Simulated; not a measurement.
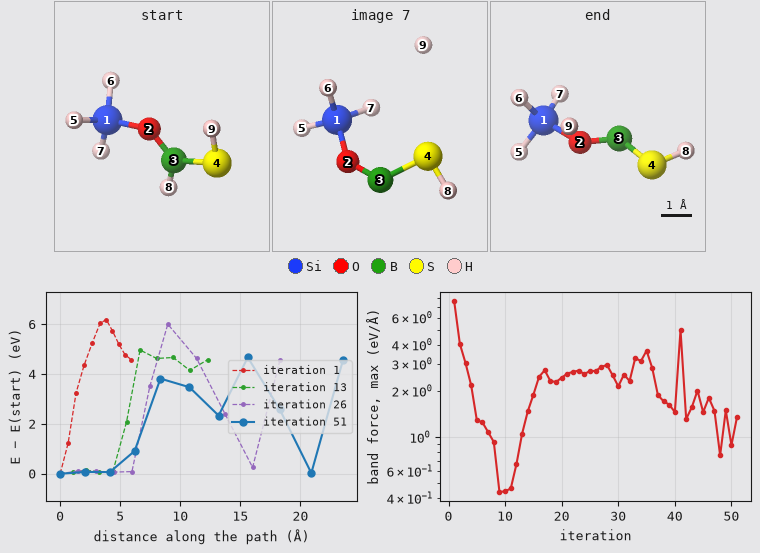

A nudged-elastic-band calculation for BSiH5SO. Images are numbered from 0 (start) to 10 (end). The plot follows the band through its iterations. A ball-and-stick model, seen at a tilt.

Method: UKS PBE0-D4/6-31G*. Set-up: 9 movable images; climbing image; force threshold 0.05 eV/Å; iteration limit 51; starting path through a guess of the saddle point.

How did the profile develop, and is the result final?

Answer. The result isn't final. The band hadn't converged when the run stopped after 51 iterations. The largest component of the band force went from 7.7 to 1.4 eV/Å. The barrier read from it is provisional, though the highest image hardly moved in the last two iterations. The first iteration put the highest image at 6.19 eV. Relative to the start the highest point is image 7 at +4.67 eV and the end lies at +4.58 eV, but the profile dips to +0.03 eV at image 9 on the way, so there may be more than one step; on an unconverged band the side maxima are provisional.

The PBE0-D4/6-31G* path search behind this (9 atoms in its input) lasted 18 min of wall time on 2 threads of Arm Neoverse V2, with a peak memory of 0.25 GiB. The host was shared with other jobs. The program was a development build.
